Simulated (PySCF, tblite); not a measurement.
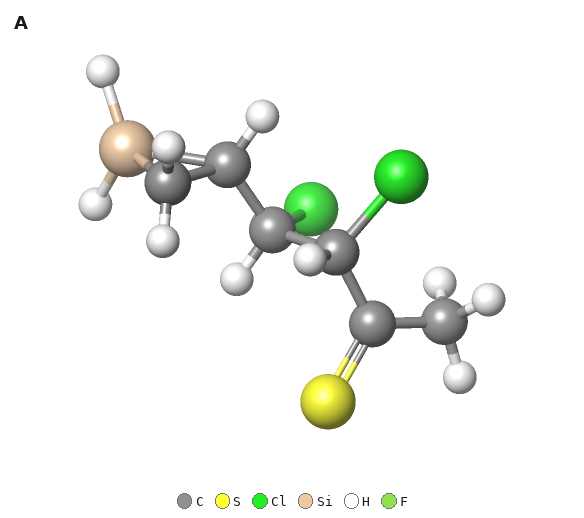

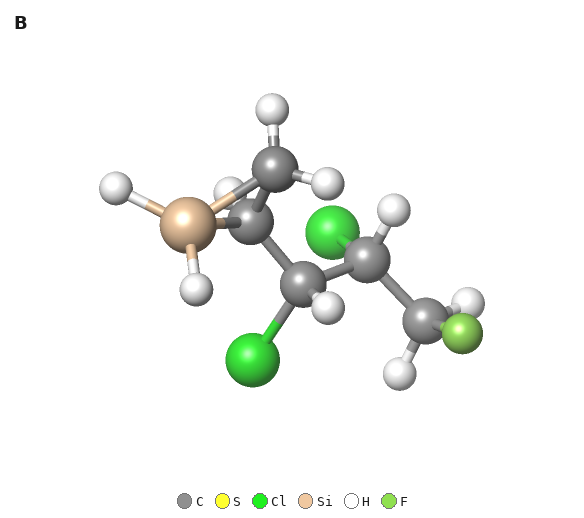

Two related species, optimised with GFN2-xTB; properties computed with PySCF 2.14.0. Both: charge 0, singlet.

Question. What are A and B?

Answer. A is C6H10Cl2SSi (CC(=S)[C@@H](Cl)[C@H](Cl)[C@@H]1C[SiH2]1), B is C5H9Cl2FSi (FC[C@@H](Cl)[C@H](Cl)[C@@H]1C[SiH2]1).

Compare them. With PBE0/pcSseg-1: dipole moment (D), HOMO–LUMO gap (eV), HOMO energy (Kohn–Sham orbital) (eV), shielding of Si (ppm), Hirshfeld charge of Si (e), IAO charge of Si (e). With GFN2-xTB: mean Si–C length (Å), mean Si–H length (Å).

| quantity | A | B |
| --- | --- | --- |
| dipole moment (D) | 1.77 | 2.00 |
| HOMO–LUMO gap (eV) | 4.32 | 7.23 |
| HOMO energy (Kohn–Sham orbital) (eV) | −6.74 | −7.24 |
| shielding of Si (ppm) | 488.4 | 491.7 |
| Hirshfeld charge of Si (e) | 0.32 | 0.31 |
| IAO charge of Si (e) | 0.64 | 0.64 |
| mean Si–C length (Å) | 1.890 | 1.888 |
| mean Si–H length (Å) | 1.449 | 1.449 |

Each is one conformer, and GFN2-xTB frequency runs at these geometries show minima.

The geometry is semi-empirical. Around Si such bond lengths and angles can be off by a tenth of an ångström or more and by several degrees, and values that hang on the shape move with them.

Wall times with 18 to 20 atoms in the input: PBE0/pcSseg-1 NMR shielding in PySCF (2 runs), 79 s to 2.2 min each. They ran on one thread of Arm Neoverse N1. The hosts were shared, so the times are rough.
